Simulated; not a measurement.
## Geometry relaxation of GeH5F

System: GeH5F.
Method: UKS PBE-D4/def2-SVP.

The input holds or restrains some coordinates. It belongs to a series of runs on one base structure; here: pulled along the bonds that form and break, towards end B.

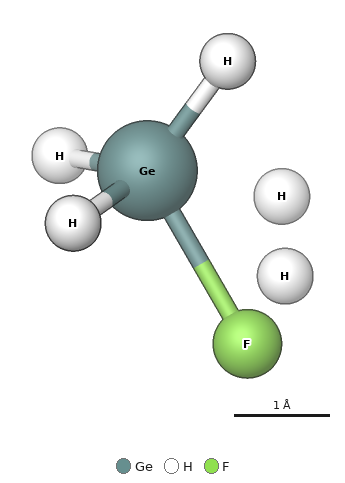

The structure as given in the input (ball-and-stick view, seen at a tilt). Sticks mark near contacts. Bond lengths as drawn: F–Ge 2.11 Å and Ge–H 1.50 to 1.52 Å.

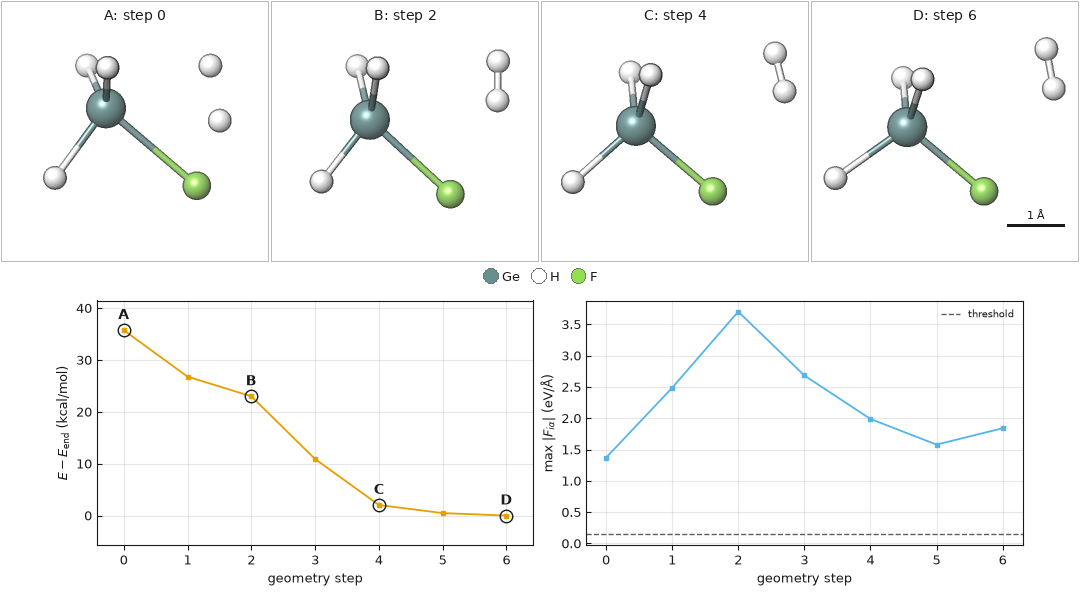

Frames of the restrained relaxation (ball-and-stick view, seen on its broad side) above the curves, on which the letters mark them (the first geometry is step 0 here and step 1 in the log).

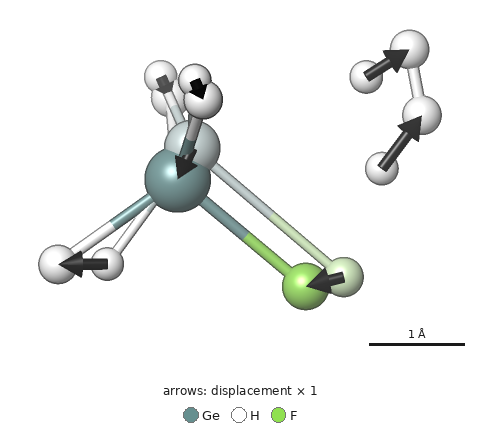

Start (faint) and end (solid) with the displacements as black arrows, at true length (ball-and-stick view, seen on its broad side). The two geometries are laid on each other by the best rigid fit. After 6 geometry steps the energy has fallen by 35.8 kcal/mol. The largest force component goes from 1.4 to 1.8 eV/Å. H6 moves most after the best rigid fit: 0.70 Å. By element the largest moves are H 0.70 Å, F 0.41 Å, Ge 0.36 Å. Distances before and after: Ge1–F7 2.105 → 1.768 Å, H2–H6 0.979 → 0.706 Å, Ge1–H3 1.500 → 1.548 Å, Ge1–H4 1.517 → 1.554 Å. New bonds form: H2–H6 (0.98 → 0.71 Å). Among the angles that change: H4–Ge1–F7 86.2° → 105.1°, H3–Ge1–H5 120.4° → 112.9°, H5–Ge1–F7 113.9° → 107.6°. (Atoms are counted from 1 in the order of the input.)

The input and output of the run follow.

Input file
```yaml
crystal:
  periodic: [false, false, false]
  atoms:
    - { symbol: Ge, position_ang: [-0.4613, -0.0759, 0.3995] }
    - { symbol: H, position_ang: [1.4032, -0.4774, -0.1865] }
    - { symbol: H, position_ang: [-0.6997, -1.5455, 0.2187] }
    - { symbol: H, position_ang: [-1.7554, 0.6793, 0.1632] }
    - { symbol: H, position_ang: [0.1873, 0.4385, 1.6501] }
    - { symbol: H, position_ang: [1.0933, 0.1379, -0.8823] }
    - { symbol: F, position_ang: [0.2326, 0.8431, -1.3627] }
magnetization:
  spin_polarized: true
basis:
  gaussian: { orbitals: def2-SVP }
hamiltonian:
  xc: pbe
  dispersion: d4
relax:
  f_tol: 0.15
  max_steps: 25
  restrain:
    - { distance: [0, 6], at: 1.77, k: 30.0 }
    - { distance: [5, 1], at: 0.62, k: 30.0 }
    - { distance: [0, 1], at: 2.81, k: 30.0 }
    - { distance: [5, 6], at: 2.18, k: 30.0 }
```

Launch command:
```bash
dft run input.yaml --threads 2 --pin off --max-ram 3072MiB --backend cpu --events-out ev --progress --plain --runs-dir out
```

Log
```
The last accepted step is kept in [file] (removed where the run ends without a failure and the disk answers)
Engine: dft, x86_64-unknown-linux-gnu
Functional definition: PBE
  parameter kappa = 0.804
  parameter beta = 0.06672455060314922
  exchange = pbe_x(kappa = kappa, mu = beta*pi^2/3)
  correlation = pbe_c(beta = beta)
789 factors; their error is unknown
mean field evaluation 1: about -59291.7553 eV, gradient 2.6e1 eV
mean field evaluation 2: about -59280.2489 eV, gradient 6.5e1 eV
mean field evaluation 4: about -59293.7344 eV, gradient 2.8e0 eV
mean field evaluation 8: about -59293.7012 eV, gradient 5.6e-2 eV
mean field -59293.70116791 eV, -2179.0033272065 hartree, gradient 1.3e-5 eV, S^2 0.000000; 0 other end points of the search recorded, 0 dependent functions left out
the calculation of the forces begins
reference -59293.70119853 eV, -2179.0033283319 hartree; 23, 23 occupied and 48, 48 virtual orbitals, 789 factors
relax step   1: F+E_penalty+E_count = -59293.78734794 eV  Δ(F+E_penalty+E_count) = +0.000e0 eV  max|allowed force component| = 1.370e0 eV/Å  E_restraint = 27.63290524 eV  max|allowed force component, restraints' pulls added| = 2.477e1 eV/Å  Δτ_max = 0.0000 Å  (26 SCF iters, accepted)
  distance Ge 0 - F 6 = 2.1051 Å
  distance H 5 - H 1 = 0.9792 Å
  distance Ge 0 - H 1 = 1.9952 Å
  distance H 5 - F 6 = 1.2120 Å
these checks for a lower state are left out or cut short: starts, cluster_reference, orbital_swaps, neighbouring_geometries, increment
789 factors; their error is unknown
mean field evaluation 16: about -59293.2017 eV, gradient 1.1e1 eV
mean field -59294.09858041 eV, -2179.0179318464 hartree, gradient 2.5e-5 eV, S^2 0.000000; 0 other end points of the search recorded, 0 dependent functions left out
the calculation of the forces begins
reference -59294.09861079 eV, -2179.0179329630 hartree; 23, 23 occupied and 48, 48 virtual orbitals, 789 factors
relax step   2: F+E_penalty+E_count = -59294.17594597 eV  Δ(F+E_penalty+E_count) = -3.886e-1 eV  max|allowed force component| = 2.486e0 eV/Å  E_restraint = 12.28825613 eV  max|allowed force component, restraints' pulls added| = 1.861e1 eV/Å  Δτ_max = 0.1918 Å  (32 SCF iters, accepted)
  distance Ge 0 - F 6 = 2.0391 Å
  distance H 5 - H 1 = 0.8021 Å
  distance Ge 0 - H 1 = 2.2897 Å
  distance H 5 - F 6 = 1.5145 Å
these checks for a lower state are left out or cut short: starts, cluster_reference, orbital_swaps, neighbouring_geometries, increment
789 factors; their error is unknown
mean field -59294.26334627 eV, -2179.0239868803 hartree, gradient 1.2e-5 eV, S^2 0.000000; 0 other end points of the search recorded, 0 dependent functions left out
the calculation of the forces begins
reference -59294.26337603 eV, -2179.0239879738 hartree; 23, 23 occupied and 48, 48 virtual orbitals, 789 factors
relax step   3: F+E_penalty+E_count = -59294.34046852 eV  Δ(F+E_penalty+E_count) = -1.645e-1 eV  max|allowed force component| = 3.703e0 eV/Å  E_restraint = 3.67335199 eV  max|allowed force component, restraints' pulls added| = 1.008e1 eV/Å  Δτ_max = 0.1946 Å  (33 SCF iters, accepted)
  distance Ge 0 - F 6 = 1.9347 Å
  distance H 5 - H 1 = 0.6869 Å
  distance Ge 0 - H 1 = 2.4928 Å
  distance H 5 - F 6 = 1.8443 Å
these checks for a lower state are left out or cut short: starts, cluster_reference, orbital_swaps, neighbouring_geometries, increment
789 factors; their error is unknown
mean field evaluation 32: about -59294.6605 eV, gradient 6.4e0 eV
mean field -59294.78870133 eV, -2179.0432933227 hartree, gradient 8.2e-5 eV, S^2 0.000000; 0 other end points of the search recorded, 0 dependent functions left out
the calculation of the forces begins
reference -59294.78873115 eV, -2179.0432944183 hartree; 23, 23 occupied and 48, 48 virtual orbitals, 789 factors
relax step   4: F+E_penalty+E_count = -59294.86507730 eV  Δ(F+E_penalty+E_count) = -5.246e-1 eV  max|allowed force component| = 2.684e0 eV/Å  E_restraint = 0.19554097 eV  max|allowed force component, restraints' pulls added| = 3.433e0 eV/Å  Δτ_max = 0.1943 Å  (29 SCF iters, accepted)
  distance Ge 0 - F 6 = 1.7997 Å
  distance H 5 - H 1 = 0.6771 Å
  distance Ge 0 - H 1 = 2.7353 Å
  distance H 5 - F 6 = 2.1225 Å
these checks for a lower state are left out or cut short: starts, cluster_reference, orbital_swaps, neighbouring_geometries, increment
789 factors; their error is unknown
mean field -59295.17328645 eV, -2179.0574265651 hartree, gradient 1.0e-5 eV, S^2 0.000000; 0 other end points of the search recorded, 0 dependent functions left out
the calculation of the forces begins
reference -59295.17331691 eV, -2179.0574276844 hartree; 23, 23 occupied and 48, 48 virtual orbitals, 789 factors
relax step   5: F+E_penalty+E_count = -59295.24941981 eV  Δ(F+E_penalty+E_count) = -3.843e-1 eV  max|allowed force component| = 1.989e0 eV/Å  E_restraint = 0.14353594 eV  max|allowed force component, restraints' pulls added| = 1.078e0 eV/Å  Δτ_max = 0.2000 Å  (27 SCF iters, accepted)
  distance Ge 0 - F 6 = 1.7895 Å
  distance H 5 - H 1 = 0.7100 Å
  distance Ge 0 - H 1 = 2.7837 Å
  distance H 5 - F 6 = 2.1598 Å
these checks for a lower state are left out or cut short: starts, cluster_reference, orbital_swaps, neighbouring_geometries, increment
789 factors; their error is unknown
mean field -59295.24061255 eV, -2179.0599007535 hartree, gradient 7.6e-6 eV, S^2 0.000000; 0 other end points of the search recorded, 0 dependent functions left out
the calculation of the forces begins
reference -59295.24064285 eV, -2179.0599018669 hartree; 23, 23 occupied and 48, 48 virtual orbitals, 789 factors
relax step   6: F+E_penalty+E_count = -59295.31696907 eV  Δ(F+E_penalty+E_count) = -6.755e-2 eV  max|allowed force component| = 1.579e0 eV/Å  E_restraint = 0.12531914 eV  max|allowed force component, restraints' pulls added| = 5.306e-1 eV/Å  Δτ_max = 0.1856 Å  (27 SCF iters, accepted)
  distance Ge 0 - F 6 = 1.7754 Å
  distance H 5 - H 1 = 0.7107 Å
  distance Ge 0 - H 1 = 2.8161 Å
  distance H 5 - F 6 = 2.1878 Å
these checks for a lower state are left out or cut short: starts, cluster_reference, orbital_swaps, neighbouring_geometries, increment
789 factors; their error is unknown
mean field -59295.26155755 eV, -2179.0606704681 hartree, gradient 2.1e-5 eV, S^2 0.000000; 0 other end points of the search recorded, 0 dependent functions left out
the calculation of the forces begins
reference -59295.26158799 eV, -2179.0606715868 hartree; 23, 23 occupied and 48, 48 virtual orbitals, 789 factors
relax step   7: F+E_penalty+E_count = -59295.33763217 eV  Δ(F+E_penalty+E_count) = -2.066e-2 eV  max|allowed force component| = 1.841e0 eV/Å  E_restraint = 0.11153901 eV  max|allowed force component, restraints' pulls added| = 9.873e-2 eV/Å  Δτ_max = 0.1071 Å  (27 SCF iters, accepted)
  distance Ge 0 - F 6 = 1.7675 Å
  distance H 5 - H 1 = 0.7059 Å
  distance Ge 0 - H 1 = 2.8160 Å
  distance H 5 - F 6 = 2.1839 Å
789 factors; their error is unknown
mean field evaluation 64: about -59295.2958 eV, gradient 2.5e0 eV
mean field -59295.26155755 eV, -2179.0606704681 hartree, gradient 2.0e-5 eV, S^2 0.000000; 1 other end points of the search recorded, 0 dependent functions left out
the calculation of the forces begins
reference -59295.26158799 eV, -2179.0606715868 hartree; 23, 23 occupied and 48, 48 virtual orbitals, 789 factors
Total energy: -59295.33766261 eV, -2179.0634672775 hartree
Atom 0 at    -0.740524     0.129956     0.277540 Å, force    -0.238730     0.056184     0.071527 eV/Å
Atom 1 at     1.908533    -0.659101    -0.260723 Å, force     0.919628    -1.702659     1.814405 eV/Å
Atom 2 at    -0.718079    -1.400569     0.049483 Å, force    -0.001266     0.006053     0.000780 eV/Å
Atom 3 at    -2.191046     0.663215     0.439512 Å, force     0.051018    -0.014336    -0.015980 eV/Å
Atom 4 at     0.163330     0.577417     1.451168 Å, force    -0.002625    -0.000863    -0.002311 eV/Å
Atom 5 at     1.705714    -0.208840    -0.765129 Å, force    -0.639379     1.596243    -1.840925 eV/Å
Atom 6 at    -0.127927     0.897923    -1.191852 Å, force    -0.088645     0.059377    -0.027497 eV/Å
Dipole moment:    -0.120227    -0.173268     0.320142 e Å
```

Trajectory as extended XYZ (Å, eV, eV/Å), 7 frames, from step=1 to step=7
```
7
Properties=species:S:1:pos:R:3:forces:R:3 step=1 energy=-59293.78735
Ge   -0.4613   -0.0759    0.3995    0.7223   0.6200  -1.3696
H     1.4032   -0.4774   -0.1865   -0.0172   0.1244  -0.1653
H    -0.6997   -1.5455    0.2187   -0.1152  -0.7885   0.0431
H    -1.7554    0.6793    0.1632   -0.5507   0.3647  -0.1661
H     0.1873    0.4385    1.6501    0.3184   0.1612   0.7215
H     1.0933    0.1379   -0.8823    0.4773  -0.5336   0.4697
F     0.2326    0.8431   -1.3627   -0.8349   0.0517   0.4667
7
Properties=species:S:1:pos:R:3:forces:R:3 step=2 energy=-59294.17595
Ge   -0.5716   -0.0111    0.3747    2.4419   0.0379  -1.6387
H     1.5707   -0.4855   -0.2795    0.4923  -0.3716   0.2295
H    -0.7020   -1.5432    0.2193    0.0901   0.0757  -0.0634
H    -1.7856    0.6970    0.1574   -2.4859   1.1999  -0.1086
H     0.1839    0.4386    1.6486    0.0602  -0.0065  -0.1676
H     1.2118    0.0209   -0.7875    0.6260  -0.2600  -0.0203
F     0.0928    0.8833   -1.3330   -1.2245  -0.6753   1.7692
7
Properties=species:S:1:pos:R:3:forces:R:3 step=3 energy=-59294.34047
Ge   -0.6433    0.0464    0.3355    3.5578  -0.8993  -1.0102
H     1.6964   -0.5140   -0.3171    2.1062  -2.5454   2.3642
H    -0.6985   -1.5335    0.2168    0.0552   0.6286  -0.1393
H    -1.8345    0.7191    0.1574   -3.7033   1.6410   0.0561
H     0.1826    0.4371    1.6370   -0.2339  -0.0222  -0.6702
H     1.3703   -0.0812   -0.7392   -1.4078   2.2733  -2.4118
F    -0.0730    0.9260   -1.2905   -0.3742  -1.0760   1.8111
7
Properties=species:S:1:pos:R:3:forces:R:3 step=4 energy=-59294.86508
Ge   -0.6947    0.0846    0.3108    1.0515  -0.4511  -0.0063
H     1.8786   -0.5785   -0.3375    2.1549  -2.6839   2.5380
H    -0.6992   -1.4927    0.2056   -0.0262   0.5120  -0.2232
H    -1.9817    0.7695    0.1800   -1.7802   0.3893   0.5766
H     0.1647    0.4397    1.5946   -0.2007   0.1099  -0.5726
H     1.5500   -0.1527   -0.7488   -1.8551   2.6128  -2.6259
F    -0.2178    0.9300   -1.2047    0.6558  -0.4889   0.3135
7
Properties=species:S:1:pos:R:3:forces:R:3 step=5 energy=-59295.24942
Ge   -0.7509    0.1166    0.3045    1.0247  -0.0761  -0.3879
H     1.8962   -0.5425   -0.2505    1.0492  -1.0575   1.9889
H    -0.6920   -1.4226    0.1378   -0.1173   0.0344  -0.1583
H    -2.1141    0.7128    0.3188   -1.0777   0.2767   0.2652
H     0.1483    0.4848    1.5129   -0.0649   0.1610  -0.0443
H     1.6423   -0.2719   -0.8558   -0.7392   0.9413  -1.9805
F    -0.1298    0.9227   -1.1675   -0.0749  -0.2799   0.3169
7
Properties=species:S:1:pos:R:3:forces:R:3 step=6 energy=-59295.31697
Ge   -0.7099    0.1342    0.2539   -0.7545   0.1933   0.1983
H     1.9412   -0.6754   -0.2424    1.1522  -1.4979   1.4722
H    -0.7003   -1.4046    0.0112    0.0481   0.1786   0.0183
H    -2.1995    0.6466    0.4697    0.5220  -0.1459  -0.1232
H     0.1935    0.5984    1.4359   -0.0656  -0.0677  -0.1735
H     1.6251   -0.2310   -0.6982   -0.8336   1.4326  -1.5793
F    -0.1501    0.9319   -1.2301   -0.0687  -0.0929   0.1873
7
Properties=species:S:1:pos:R:3:forces:R:3 step=7 energy=-59295.33763
Ge   -0.7405    0.1300    0.2775   -0.2387   0.0562   0.0715
H     1.9085   -0.6591   -0.2607    0.9196  -1.7027   1.8144
H    -0.7181   -1.4006    0.0495   -0.0013   0.0061   0.0008
H    -2.1910    0.6632    0.4395    0.0510  -0.0143  -0.0160
H     0.1633    0.5774    1.4512   -0.0026  -0.0009  -0.0023
H     1.7057   -0.2088   -0.7651   -0.6394   1.5962  -1.8409
F    -0.1279    0.8979   -1.1919   -0.0886   0.0594  -0.0275
```

Key numbers

```json
{"quantity": "outcome", "value": "converged under the restraints of the input"}
{"quantity": "total energy", "value": "−59295.3377 eV"}
{"quantity": "mean-field energy", "value": "−59295.2616 eV"}
{"quantity": "largest force (length of the vector) at the end, held atoms and coordinates included", "value": "2.653 eV/Å"}
{"quantity": "hardware", "value": "2 threads of Intel Xeon (Emerald Rapids), 16 GiB of memory available, shared host"}
{"quantity": "wall time", "value": "6 s (CPU time 11 s)"}
{"quantity": "peak memory", "value": "0.16 GiB"}
```
